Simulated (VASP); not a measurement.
# Nb(111): what the settings do to the work function, part 5 of 6

Aim: find which settings matter for a slab model of Nb(111), and what they cost.

VASP 6.6.1, plane waves and PAW; the level of theory is named at each step.

So far, highest filled level below the vacuum (eV): step 2 (the base run) 3.37; step 11 (a lower cutoff, ENCUT 210) 3.35; step 12 (a lower cutoff, ENCUT 280) 3.37; step 13 (another smearing width, SIGMA 0.02) 3.37; step 14 (another smearing width, SIGMA 0.4) 3.41.

## (16) Another level, functional LDA, disp none

This step: LDA; plane waves and PAW (Nb_pv) (VASP 6.6.1).

Beside the numerical settings stands the choice of exchange and correlation.

INCAR

```
SYSTEM = Nb
PREC = Normal
ENCUT = 350
EDIFF = 1E-06
NELM = 120
ISMEAR = 1
SIGMA = 0.1
LREAL = .FALSE.
ALGO = Normal
GGA = CA
NBANDS = 75
LORBIT = 11
LWAVE = .FALSE.
LCHARG = .FALSE.
KPAR = 4
IDIPOL = 3
LDIPOL = .TRUE.
DIPOL = 0.5 0.5 0.5
LVHAR = .TRUE.
LVACPOTAV = .TRUE.
```

POSCAR

```
Nb
1.0
    4.6669047558      0.0000000000      0.0000000000
    2.3334523779      4.0416580756      0.0000000000
    0.0000000000      0.0000000000     27.5262794416
Nb
11
Direct
    0.6666666667      0.6666666667      0.3269602788
    0.0000000000      0.0000000000      0.3615682230
    0.3333333333      0.3333333333      0.3961761673
    0.6666666667      0.6666666667      0.4307841115
    0.0000000000      0.0000000000      0.4653920558
    0.3333333333      0.3333333333      0.5000000000
    0.6666666667      0.6666666667      0.5346079442
    0.0000000000      0.0000000000      0.5692158885
    0.3333333333      0.3333333333      0.6038238327
    0.6666666667      0.6666666667      0.6384317770
    0.0000000000      0.0000000000      0.6730397212
```

KPOINTS

```
Automatic mesh
0
Gamma
6 6 1
0 0 0
```

The projector-augmented-wave data sets are Nb_pv (PBE family, release 64).

Run with:

```sh
$ mpirun -np 4 vasp_std
```

The program printed:

```text
[banner, memory and clock lines left out]
running    4 mpi-ranks, on    1 nodes
 distrk:  each k-point on    1 cores,    4 groups
 distr:  one band on    1 cores,    1 groups

 POSCAR found type information on POSCAR Nb
 POSCAR found :  1 types and      11 ions
|                                                                             |
|               ----> ADVICE to this user running VASP <----                  |
|                                                                             |
|     You enforced a specific xc type in the INCAR file but a different       |
|     [... a line on the potential file left out ...]
|     I HOPE YOU KNOW WHAT YOU ARE DOING!                                     |
|                                                                             |

 LDA part: xc-table for (Slater(with rela. corr.)+CA(PZ))
 , standard interpolation
 POSCAR, INCAR and KPOINTS ok, starting setup
 FFT: planning ... GRIDC
 FFT: planning ... GRID_SOFT
 FFT: planning ... GRID
 WAVECAR not read
 entering main loop
       N       E                     dE             d eps       ncg     rms          rms(c)
DAV:   1     0.117857648449E+04    0.11786E+04   -0.53325E+04  1386   0.111E+03
DAV:   2    -0.317403922472E+02   -0.12103E+04   -0.11720E+04  1153   0.617E+02
DAV:   3    -0.122711431841E+03   -0.90971E+02   -0.86128E+02  1620   0.141E+02
DAV:   4    -0.129699941747E+03   -0.69885E+01   -0.67733E+01  1580   0.398E+01
DAV:   5    -0.130115346752E+03   -0.41541E+00   -0.40902E+00  1788   0.851E+00    0.554E+01
DAV:   6    -0.165142440333E+03   -0.35027E+02   -0.28740E+02  1652   0.788E+01    0.351E+01
DAV:   7    -0.162699538418E+03    0.24429E+01   -0.74255E+02  1652   0.106E+02    0.232E+01
DAV:   8    -0.122099469095E+03    0.40600E+02   -0.17428E+02  1716   0.508E+01    0.198E+01
DAV:   9    -0.119679512403E+03    0.24200E+01   -0.19783E+01  1516   0.250E+01    0.153E+01
DAV:  10    -0.117126006778E+03    0.25535E+01   -0.62252E+00  1692   0.931E+00    0.113E+01
DAV:  11    -0.116799313783E+03    0.32669E+00   -0.47107E-01  1540   0.459E+00    0.981E+00
DAV:  12    -0.116708065866E+03    0.91248E-01   -0.61539E-02  1620   0.159E+00    0.927E+00
DAV:  13    -0.116516992625E+03    0.19107E+00   -0.32296E-02  1620   0.937E-01    0.868E+00
DAV:  14    -0.115408811465E+03    0.11082E+01   -0.32958E+00  1596   0.904E+00    0.203E+00
DAV:  15    -0.115438668578E+03   -0.29857E-01   -0.32341E-01  1508   0.341E+00    0.120E+00
DAV:  16    -0.115441214103E+03   -0.25455E-02   -0.20311E-02  1620   0.740E-01    0.121E+00
DAV:  17    -0.115444374653E+03   -0.31606E-02   -0.79416E-03  1668   0.518E-01    0.984E-01
DAV:  18    -0.115431296099E+03    0.13079E-01   -0.30990E-02  1596   0.114E+00    0.356E-01
DAV:  19    -0.115431443562E+03   -0.14746E-03   -0.39915E-03  1596   0.350E-01    0.215E-01
DAV:  20    -0.115432338057E+03   -0.89449E-03   -0.72597E-04  1588   0.184E-01    0.224E-01
DAV:  21    -0.115432460480E+03   -0.12242E-03   -0.21418E-03  1564   0.254E-01    0.643E-02
DAV:  22    -0.115433224765E+03   -0.76429E-03   -0.68660E-04  1476   0.153E-01    0.890E-02
DAV:  23    -0.115433357845E+03   -0.13308E-03   -0.26774E-04  1620   0.927E-02    0.443E-02
DAV:  24    -0.115433765628E+03   -0.40778E-03   -0.21347E-04  1484   0.614E-02    0.539E-02
DAV:  25    -0.115433907178E+03   -0.14155E-03   -0.34562E-05  1532   0.408E-02    0.433E-02
DAV:  26    -0.115433983521E+03   -0.76343E-04   -0.21794E-05  1316   0.231E-02    0.281E-02
DAV:  27    -0.115434035995E+03   -0.52474E-04   -0.22247E-05  1180   0.240E-02    0.155E-02
DAV:  28    -0.115434042524E+03   -0.65291E-05   -0.17679E-06   932   0.744E-03    0.145E-02
DAV:  29    -0.115434055234E+03   -0.12710E-04   -0.17917E-06   884   0.901E-03    0.101E-02
DAV:  30    -0.115434069157E+03   -0.13922E-04   -0.66487E-06  1132   0.102E-02    0.553E-03
DAV:  31    -0.115434075195E+03   -0.60380E-05   -0.16224E-06   932   0.546E-03    0.807E-03
DAV:  32    -0.115434078205E+03   -0.30107E-05   -0.33547E-07   764   0.370E-03    0.789E-03
DAV:  33    -0.115434081866E+03   -0.36607E-05   -0.20303E-07   780   0.295E-03    0.657E-03
DAV:  34    -0.115434088284E+03   -0.64184E-05   -0.42519E-07   788   0.469E-03    0.404E-03
DAV:  35    -0.115434089915E+03   -0.16304E-05   -0.27729E-07   772   0.259E-03    0.297E-03
DAV:  36    -0.115434090033E+03   -0.11829E-06   -0.82991E-08   708   0.194E-03
 [... a notice as in an earlier step ...]

   1 F= -.11543409E+03 E0= -.11543520E+03  d E =0.334395E-02
```

It took 46 s on 4 MPI ranks of Intel Xeon 6975P-C (Granite Rapids), shared host; peak memory 1.1 GiB.

From OUTCAR (step 16):

```text
   NELECT =     121.0000    total number of electrons

 E-fermi :  -0.3588

 k-point     1 :       0.0000    0.0000    0.0000
  band No.  band energies     occupation
    ...
     58      -0.9352      2.00000
     59      -0.7761      2.00000
     60      -0.7761      2.00000
     61      -0.6595      2.00018
     62      -0.6595      2.00018
     63      -0.2551     -0.05706
     64      -0.2551     -0.05706
     65      -0.2085     -0.05505
     66      -0.1827     -0.03199
     67       0.6913     -0.00000
    ...

  Total      -16.6594019    -16.6594019    -15.7762091      0.0000000     -0.0000000      0.0000000
  in kB      -51.4083856    -51.4083856    -48.6829867      0.0000000     -0.0000000      0.0000000
  external PRESSURE =     -50.4999193 kB  Pullay stress =       0.0000000 kB

 POSITION                                       TOTAL-FORCE (eV/Angst)
 -----------------------------------------------------------------------------------
      4.66690      2.69444      9.00000        -0.000000     -0.000000      2.182429
      0.00000      0.00000      9.95263        -0.000000     -0.000000      0.372723
      2.33345      1.34722     10.90526        -0.000000     -0.000000     -0.923086
      4.66690      2.69444     11.85788        -0.000000      0.000000     -0.520104
      0.00000      0.00000     12.81051         0.000000      0.000000     -0.399047
      2.33345      1.34722     13.76314         0.000000      0.000000      0.000000
      4.66690      2.69444     14.71577        -0.000000      0.000000      0.399047
      0.00000      0.00000     15.66840         0.000000      0.000000      0.520104
      2.33345      1.34722     16.62102         0.000000      0.000000      0.923086
      4.66690      2.69444     17.57365         0.000000      0.000000     -0.372723
      0.00000      0.00000     18.52628         0.000000      0.000000     -2.182429
 -----------------------------------------------------------------------------------
    total drift:                               -0.000000     -0.000000     -0.000000

  FREE ENERGIE OF THE ION-ELECTRON SYSTEM (eV)
  ---------------------------------------------------
  free  energy   TOTEN  =      -115.4340900332 eV

  energy  without entropy=     -115.4374339878  energy(sigma->0) =     -115.43520468

 vacuum level on the upper side and lower side of the slab         3.288         3.288

[... 10 parts as in an earlier step ...]

[... 8 further parts left out ...]
```

The PAW data sets were made with PBE, though LDA sets exist; this is a small mismatch.

This step gave:

```
electronic cycles                          : 36
free energy (TOTEN)                        : -115.4341 eV
energy at zero smearing                    : -115.4352 eV
Fermi energy                               : -0.3588 eV
vacuum levels                              : 3.288, 3.288 eV
work functions of the upper and lower face : 3.647, 3.647 eV
highest filled level below the vacuum      : 3.647 eV
```

Force by atom:

| atom | x (eV/Å) | y (eV/Å) | z (eV/Å) | size |
| --- | --- | --- | --- | --- |
| Nb1 | 0.00 | 0.00 | 2.18 | 2.18 |
| Nb2 | 0.00 | 0.00 | 0.37 | 0.37 |
| Nb3 | 0.00 | 0.00 | -0.92 | 0.92 |
| Nb4 | 0.00 | 0.00 | -0.52 | 0.52 |
| Nb5 | 0.00 | 0.00 | -0.40 | 0.40 |
| Nb6 | 0.00 | 0.00 | 0.00 | 0.00 |
| Nb7 | 0.00 | 0.00 | 0.40 | 0.40 |
| Nb8 | 0.00 | 0.00 | 0.52 | 0.52 |
| Nb9 | 0.00 | 0.00 | 0.92 | 0.92 |
| Nb10 | 0.00 | 0.00 | -0.37 | 0.37 |
| Nb11 | 0.00 | 0.00 | -2.18 | 2.18 |

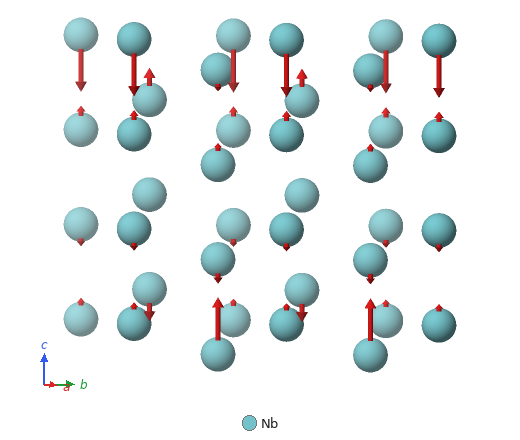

Force as arrows, the longest 2.18 eV/Å. 1×2×1 cells are drawn. Some periodic images of atoms are drawn too.

Against the base run its depth below the vacuum changes by +0.28 eV.

## (17) Another level, functional PBEsol, disp none

This step: PBEsol; plane waves and PAW (Nb_pv) (VASP 6.6.1).

Changes to INCAR since step 16:

```diff
@@ -9,3 +9,3 @@
 ALGO = Normal
-GGA = CA
+GGA = PS
 NBANDS = 75
```

POSCAR is that of step 16.

KPOINTS is that of step 16.

Run with:

```sh
$ mpirun -np 4 vasp_std
```

The program printed:

```text
[banner, memory and clock lines left out]
running    4 mpi-ranks, on    1 nodes
[...]
[... a notice as in an earlier step ...]

 LDA part: xc-table for (Slater+PW92), standard interpolation
 POSCAR, INCAR and KPOINTS ok, starting setup
[...]
entering main loop
       N       E                     dE             d eps       ncg     rms          rms(c)
DAV:   1     0.118052333735E+04    0.11805E+04   -0.53369E+04  1386   0.111E+03
DAV:   2    -0.264662667750E+02   -0.12070E+04   -0.11676E+04  1137   0.616E+02
DAV:   3    -0.118806628095E+03   -0.92340E+02   -0.87548E+02  1644   0.140E+02
DAV:   4    -0.125942198731E+03   -0.71356E+01   -0.69096E+01  1580   0.401E+01
[...]
DAV:  32    -0.112022413457E+03   -0.56544E-05   -0.31943E-07   796   0.373E-03    0.290E-03
DAV:  33    -0.112022418217E+03   -0.47608E-05   -0.65514E-07   876   0.355E-03    0.332E-03
DAV:  34    -0.112022418398E+03   -0.18095E-06   -0.13436E-07   748   0.272E-03
 [... a notice as in an earlier step ...]

   1 F= -.11202242E+03 E0= -.11202301E+03  d E =0.178924E-02
```

Run time: 51 s. Hardware: 4 MPI ranks; peak memory 1.2 GiB.

Parts of OUTCAR (step 17):

```text
  Total      -12.6566769    -12.6566769    -12.4369704      0.0000000      0.0000000      0.0000000
  in kB      -39.0565840    -39.0565840    -38.3786030      0.0000000      0.0000000      0.0000000
  external PRESSURE =     -38.8305903 kB  Pullay stress =       0.0000000 kB

 POSITION                                       TOTAL-FORCE (eV/Angst)
 -----------------------------------------------------------------------------------
      4.66690      2.69444      9.00000         0.000000      0.000000      1.927914
      0.00000      0.00000      9.95263        -0.000000     -0.000000      0.302582
      2.33345      1.34722     10.90526         0.000000     -0.000000     -0.994691
      4.66690      2.69444     11.85788         0.000000      0.000000     -0.519853
      0.00000      0.00000     12.81051        -0.000000     -0.000000     -0.411264
      2.33345      1.34722     13.76314         0.000000      0.000000      0.000000
      4.66690      2.69444     14.71577         0.000000      0.000000      0.411264
      0.00000      0.00000     15.66840         0.000000      0.000000      0.519853
      2.33345      1.34722     16.62102        -0.000000      0.000000      0.994691
      4.66690      2.69444     17.57365         0.000000      0.000000     -0.302582
      0.00000      0.00000     18.52628        -0.000000     -0.000000     -1.927914
 -----------------------------------------------------------------------------------
    total drift:                               -0.000000     -0.000000     -0.000000

  FREE ENERGIE OF THE ION-ELECTRON SYSTEM (eV)
  ---------------------------------------------------
  free  energy   TOTEN  =      -112.0224183984 eV

  energy  without entropy=     -112.0242076432  energy(sigma->0) =     -112.02301481

[... 2 parts as in an earlier step ...]

[... 1 further part left out ...]
[key lines of the parts left out:]
E-fermi :  -0.1928
```

The PAW data sets were made with PBE, which is usual practice but a small mismatch for other functionals.

Against the base run its depth below the vacuum changes by +0.08 eV.

## (18) Another level, functional RPBE, disp none

This step: RPBE; plane waves and PAW (Nb_pv) (VASP 6.6.1).

Changes to INCAR since step 17:

```diff
@@ -9,3 +9,3 @@
 ALGO = Normal
-GGA = PS
+GGA = RP
 NBANDS = 75
```

POSCAR is that of step 17.

KPOINTS is that of step 17.

Run with:

```sh
$ mpirun -np 4 vasp_std
```

The program printed:

```text
[... set-up lines as in an earlier step ...]
 entering main loop
       N       E                     dE             d eps       ncg     rms          rms(c)
DAV:   1     0.119145989952E+04    0.11915E+04   -0.53402E+04  1378   0.111E+03
DAV:   2    -0.939632977556E+01   -0.12009E+04   -0.11591E+04  1129   0.616E+02
DAV:   3    -0.104610081241E+03   -0.95214E+02   -0.90101E+02  1652   0.139E+02
DAV:   4    -0.111962294110E+03   -0.73522E+01   -0.71085E+01  1556   0.407E+01
[...]
DAV:  36    -0.995516196880E+02    0.33365E-05   -0.60410E-07   804   0.532E-03    0.948E-01
DAV:  37    -0.995515974819E+02    0.22206E-04   -0.12867E-06   900   0.806E-03    0.934E-01
DAV:  38    -0.995515978059E+02   -0.32405E-06   -0.11176E-06   828   0.523E-03
 [... a notice as in an earlier step ...]

   1 F= -.99551598E+02 E0= -.99552697E+02  d E =0.329820E-02
```

Run time: 58 s. Hardware: 4 MPI ranks; peak memory 1.2 GiB; 3.8 min of CPU time.

Parts of OUTCAR (step 18):

```text
  Total       -2.5859467     -2.5859467     -3.3257421      0.0000000     -0.0000000     -0.0000000
  in kB       -7.9798391     -7.9798391    -10.2627355      0.0000000     -0.0000000     -0.0000000
  external PRESSURE =      -8.7408046 kB  Pullay stress =       0.0000000 kB

 POSITION                                       TOTAL-FORCE (eV/Angst)
 -----------------------------------------------------------------------------------
      4.66690      2.69444      9.00000        -0.000000     -0.000000      1.325919
      0.00000      0.00000      9.95263         0.000000      0.000000      0.039879
      2.33345      1.34722     10.90526        -0.000000     -0.000000     -1.127176
      4.66690      2.69444     11.85788        -0.000000     -0.000000     -0.504804
      0.00000      0.00000     12.81051        -0.000000     -0.000000     -0.406492
      2.33345      1.34722     13.76314        -0.000000     -0.000000     -0.000000
      4.66690      2.69444     14.71577         0.000000     -0.000000      0.406492
      0.00000      0.00000     15.66840         0.000000     -0.000000      0.504804
      2.33345      1.34722     16.62102        -0.000000      0.000000      1.127176
      4.66690      2.69444     17.57365        -0.000000     -0.000000     -0.039879
      0.00000      0.00000     18.52628        -0.000000      0.000000     -1.325919
 -----------------------------------------------------------------------------------
    total drift:                               -0.000000     -0.000000     -0.000000

  FREE ENERGIE OF THE ION-ELECTRON SYSTEM (eV)
  ---------------------------------------------------
  free  energy   TOTEN  =       -99.5515978059 eV

  energy  without entropy=      -99.5548960047  energy(sigma->0) =      -99.55269721

[... 2 parts as in an earlier step ...]

[... 1 further part left out ...]
[key lines of the parts left out:]
E-fermi :   0.0282
```

Against the base run its depth below the vacuum changes by -0.15 eV.

## (19) Another level, functional optB88-vdW, disp nonlocal

This step: optB88-vdW; plane waves and PAW (Nb_pv) (VASP 6.6.1).

Changes to INCAR since step 18:

```diff
@@ -9,3 +9,8 @@
 ALGO = Normal
-GGA = RP
+GGA = BO
+AGGAC = 0
+LUSE_VDW = .TRUE.
+PARAM1 = 0.1833333333
+PARAM2 = 0.22
+LASPH = .TRUE.
 NBANDS = 75
```

POSCAR is that of step 18.

KPOINTS is that of step 18.

Run with:

```sh
$ mpirun -np 4 vasp_std
```

The program printed:

```text
[banner, memory and clock lines left out]
running    4 mpi-ranks, on    1 nodes
[...]
|                                                                             |
|               ----> ADVICE to this user running VASP <----                  |
|                                                                             |
|     You have switched on vdW-DFT.                                           |
|     This routine was written and supplied by Jiri Klimes. We recommend      |
|     that you carefully read and cite the following publications:            |
|       J. Klimes, D.R. Bowler, A. Michelides                                 |
|          J. Phys.: Cond Matt. 22 022201 (2010)                              |
|       J. Klimes, D.R. Bowler, A. Michelides                                 |
|          Phys. Rev. B. 83, 195131 (2011)                                    |
|     and references therein.                                                 |
|                                                                             |

 [... a notice as in an earlier step ...]

 LDA part: xc-table for (Slater+PW92), standard interpolation
 POSCAR, INCAR and KPOINTS ok, starting setup
[...]
entering main loop
       N       E                     dE             d eps       ncg     rms          rms(c)
DAV:   1     0.120440572625E+04    0.12044E+04   -0.53123E+04  1378   0.111E+03
DAV:   2     0.185954645740E+02   -0.11858E+04   -0.11430E+04  1118   0.612E+02
DAV:   3    -0.782824908098E+02   -0.96878E+02   -0.91687E+02  1668   0.138E+02
DAV:   4    -0.859131969928E+02   -0.76307E+01   -0.73762E+01  1532   0.410E+01
[...]
DAV:  68    -0.740060122775E+02    0.72324E-05   -0.21067E-05   974   0.203E-02    0.154E-03
DAV:  69    -0.740060055542E+02    0.67233E-05   -0.21107E-05   974   0.214E-02    0.165E-03
DAV:  70    -0.740060046881E+02    0.86606E-06   -0.48192E-06   942   0.137E-02
 [... a notice as in an earlier step ...]

   1 F= -.74006005E+02 E0= -.74007666E+02  d E =0.498424E-02
```

Wall time 7.8 min (4 MPI ranks); peak memory 2.8 GiB; 31 min of CPU time.

OUTCAR, selected parts (step 19):

```text
  Total       -6.5058295     -6.5058295     -6.7663750      0.0000000     -0.0000000      0.0000000
  in kB      -20.0760024    -20.0760024    -20.8800061      0.0000000     -0.0000000      0.0000000
  external PRESSURE =     -20.3440036 kB  Pullay stress =       0.0000000 kB

 POSITION                                       TOTAL-FORCE (eV/Angst)
 -----------------------------------------------------------------------------------
      4.66690      2.69444      9.00000        -0.000000      0.000000      1.557480
      0.00000      0.00000      9.95263        -0.000000      0.000000      0.038532
      2.33345      1.34722     10.90526         0.000000     -0.000000     -1.027882
      4.66690      2.69444     11.85788         0.000000      0.000000     -0.488723
      0.00000      0.00000     12.81051         0.000000      0.000000     -0.385622
      2.33345      1.34722     13.76314         0.000000      0.000000     -0.000000
      4.66690      2.69444     14.71577        -0.000000     -0.000000      0.385622
      0.00000      0.00000     15.66840         0.000000     -0.000000      0.488723
      2.33345      1.34722     16.62102        -0.000000      0.000000      1.027882
      4.66690      2.69444     17.57365         0.000000      0.000000     -0.038532
      0.00000      0.00000     18.52628         0.000000     -0.000000     -1.557480
 -----------------------------------------------------------------------------------
    total drift:                               -0.000001     -0.000001      0.000002

  FREE ENERGIE OF THE ION-ELECTRON SYSTEM (eV)
  ---------------------------------------------------
  free  energy   TOTEN  =       -74.0060046881 eV

  energy  without entropy=      -74.0109889234  energy(sigma->0) =      -74.00766610

[... 2 parts as in an earlier step ...]

[... 1 further part left out ...]
[key lines of the parts left out:]
E-fermi :  -0.2782
```

Against the base run its depth below the vacuum changes by +0.28 eV.

(Continued in part 6 of 6.)

[Lines on the potential files, build, host, timing and source positions are cut from VASP's logs without a mark.]

[Logs are printed without paths, hosts, clocks, repeated set-up lines and the standing remarks that a program may print on its own settings, such as how far it seeks lower states.]

[Hosts, paths, dates, database ids (printed as entryN), source tags and the programs' standing remarks are cut or masked in the printed files.]

[Runs that stopped without an error message from VASP are left out.]

[In band tables of VASP the shares of atoms and orbitals are scaled to a sum of 1 inside the atoms' spheres.]
